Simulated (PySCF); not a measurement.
## Cl²⁺: atomic calculation

- system: Cl²⁺, configuration 1s2 2s2 2p6 3s2 3p3, multiplicity 4.
- method: unrestricted LDA, Sapporo-DZP-2012, spin-free X2C-1e, Gaussian nucleus (PySCF)

### The input
```python
from pyscf import gto, scf, dft, mp, cc
import basis_set_exchange as bse
mol = gto.M(atom="Cl 0 0 0", charge=2, spin=3, symmetry="D2h",
            basis=gto.basis.parse(bse.get_basis("Sapporo-DZP-2012", elements=["Cl"], fmt="nwchem", header=False)),
            nucmod="G")
mf = dft.UKS(mol, xc="LDA,VWN").sfx2c1e()
mf.irrep_nelec = {'Ag': (3, 3), 'B1u': (2, 1), 'B2u': (2, 1), 'B3u': (2, 1)}
mf.kernel()
```

The script is an equivalent of what the driver set up; the driver started from orbitals of its own, so the log can be shorter than this script's would be, and it computed the properties (radii, ⟨L²⟩, response) afterwards. It also set what the script leaves out: ang = 14. It held the occupations shell by shell, which the script's counts by irreducible representation don't always enforce.

Hardware: 1 thread of Intel Xeon, 306 GiB of memory available, shared host.

Launched within a batch (the task file carries these settings):
```bash
OMP_NUM_THREADS=1 python <driver script> TASK.json OUT
```

### Output (extracts)
```
damping factor = 0
level_shift factor = 0
DIIS = <class 'pyscf.scf.diis.CDIIS'>
diis_start_cycle = 1
diis_space = 10
diis_damp = 0
SCF conv_tol = 1e-09
SCF conv_tol_grad = None
number electrons alpha = 9  beta = 6
XC functionals = LDA,VWN
    P. A. M. Dirac.,  Math. Proc. Cambridge Philos. Soc. 26, 376 (1930)
    F. Bloch.,  Z. Phys. 57, 545 (1929)
    S. H. Vosko, L. Wilk, and M. Nusair.,  Can. J. Phys. 58, 1200 (1980)
cycle= 1 E= -458.495788335026  delta_E= -0.00916  |g|= 0.012  |ddm|= 0.0819
cycle= 2 E= -458.495801104157  delta_E= -1.28e-05  |g|= 0.00273  |ddm|= 0.00822
cycle= 3 E= -458.495801577784  delta_E= -4.74e-07  |g|= 6.89e-05  |ddm|= 0.00104
cycle= 4 E= -458.495801578902  delta_E= -1.12e-09  |g|= 2.27e-05  |ddm|= 9.94e-05
cycle= 5 E= -458.495801578993  delta_E= -9.19e-11  |g|= 1.92e-07  |ddm|= 2.01e-05
converged SCF energy = -458.495801578993  <S^2> = 3.7502673  2S+1 = 4.0001336
```

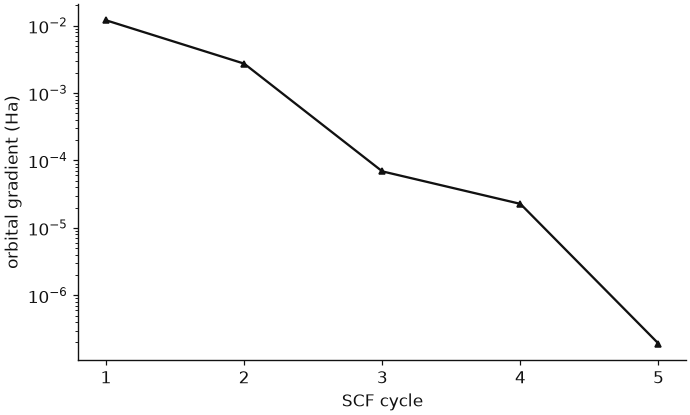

*Convergence: orbital gradient against the SCF cycle.*

The residual falls at every step. It goes from 0.012 to 1.9×10⁻⁷ in 5 steps.

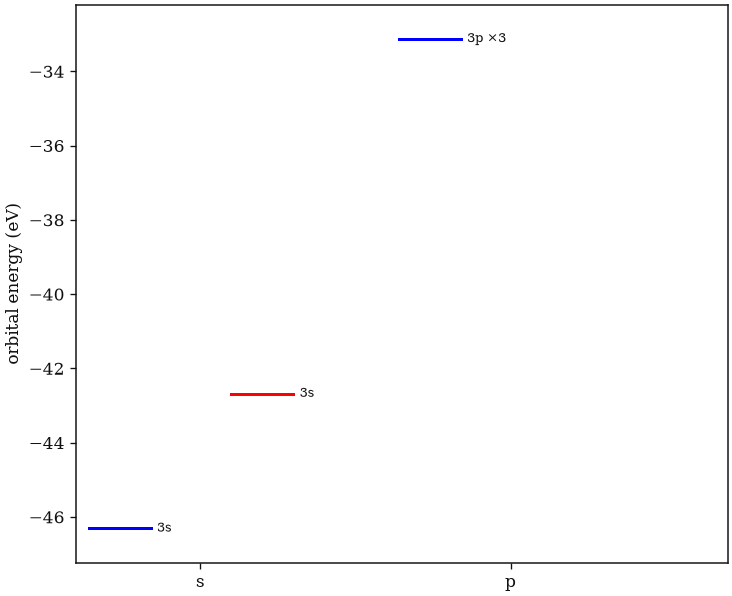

*Orbital energies of the mean field, from the top down to −46.3 eV, by angular momentum, α spin at the left of each column and β at the right; ×n counts the orbitals under one label.*

The highest filled orbital is 3p α at −33.1 eV, the lowest empty one p β at −29.7 eV.

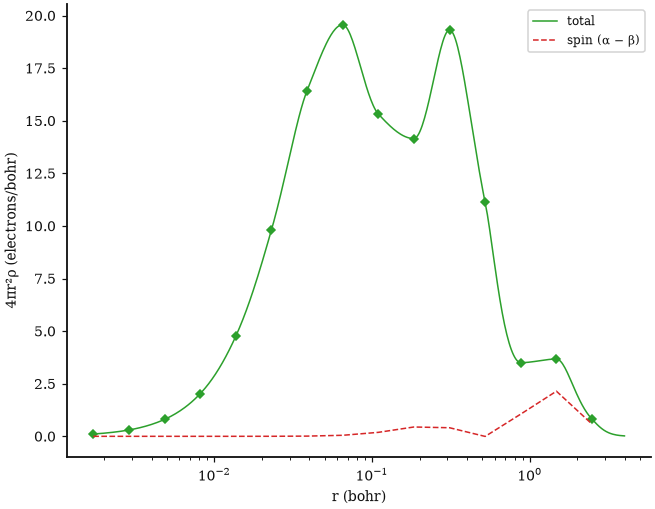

*Spherically averaged radial density 4πr²ρ of the mean field and its spin part; markers are the stored points, which are sparse, and the line is a monotone interpolation between them.*

The largest stored value is 19.6 electrons/bohr at r = 0.065 bohr. Root-mean-square radii of the shells: 1s 0.106, 2p 0.453, 2s 0.486, 3s 1.55, 3p 1.72 bohr.

### What the run reported

```tsv
quantity	value
outcome	converged
total energy	−458.495802 hartree
⟨S²⟩	3.750
SCF iterations	5
```

### What is odd here

One thing in this input was made odd on purpose: angular grid far too coarse. The program ran to the end. The state is spherical (⟨L²⟩ = 0), so a coarse angular grid should matter little or not at all here.

Time and hardware: the PySCF run behind this took 0.02 s (wall time) on one thread of Intel Xeon Platinum 8559C. The machine was shared with other jobs, which can slow a run. Work shared with other runs, such as the integrals, isn't counted.
